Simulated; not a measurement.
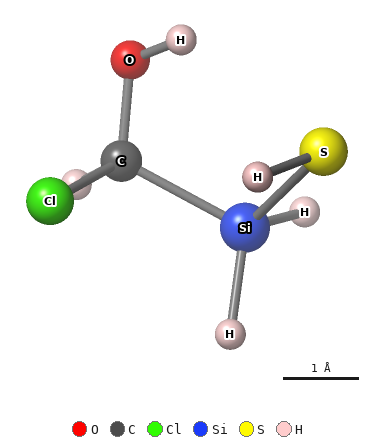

Fig. 1: The structure (ball-and-stick view, seen at a tilt).

## Run report: CH₅ClOSSi, single-point calculation

CH₅ClOSSi, multiplicity 2, SMILES OC(Cl)[SiH2]S, set up with UKS PBE-QIDH/6-31++G**.

The geometry comes from this level: PBE0-D4/def2-TZVP.

The input
```yaml
crystal:
  periodic: [false, false, false]
  atoms:
    - {symbol: O, position_ang: [0.505737, 0.714493, 1.626270]}
    - {symbol: C, position_ang: [0.634727, -0.380332, 0.811128]}
    - {symbol: Cl, position_ang: [2.158972, -0.293971, -0.213299]}
    - {symbol: Si, position_ang: [-0.789516, -0.565941, -0.436531]}
    - {symbol: S, position_ang: [-1.031669, 1.370421, -1.304315]}
    - {symbol: H, position_ang: [0.177135, 1.454358, 1.094287]}
    - {symbol: H, position_ang: [0.792652, -1.253543, 1.443730]}
    - {symbol: H, position_ang: [-0.491433, -1.624725, -1.426924]}
    - {symbol: H, position_ang: [-2.065007, -0.829443, 0.274948]}
    - {symbol: H, position_ang: [0.191603, 1.357585, -1.866291]}
basis:
  gaussian: {orbitals: "6-31++G**"}
magnetization: {spin_polarized: true, initial_magnetization: 1}
hamiltonian: {xc: {name: PBE-QIDH}}
accuracy: high
scf: {lower_state_search: light}
```

Command:
```bash
dft run in.yaml --threads 4 --pin off --events-out ev --progress --plain --max-ram 10444MiB
```

The program's output
```
Error: a molecule whose nuclei and cores have a total charge of 66 cannot have a net charge of 0 together with 1 unpaired electrons
```

Outcome

```tsv
quantity	value
outcome	refused by the program
hardware	4 threads of Intel Xeon, 15 GiB of memory available, shared host
```

What went wrong

A setting was made wrong on purpose: the charge and multiplicity don't fit the number of electrons. The program refused the input: “a molecule whose nuclei and cores have a total charge of 66 cannot have a net charge of 0 together with 1 unpaired electrons”

The run behind this (10 atoms in its input) lasted 0.05 s of wall time on 4 threads of Intel Xeon Platinum 8488C. The machine was shared with other jobs. The program was a development build.
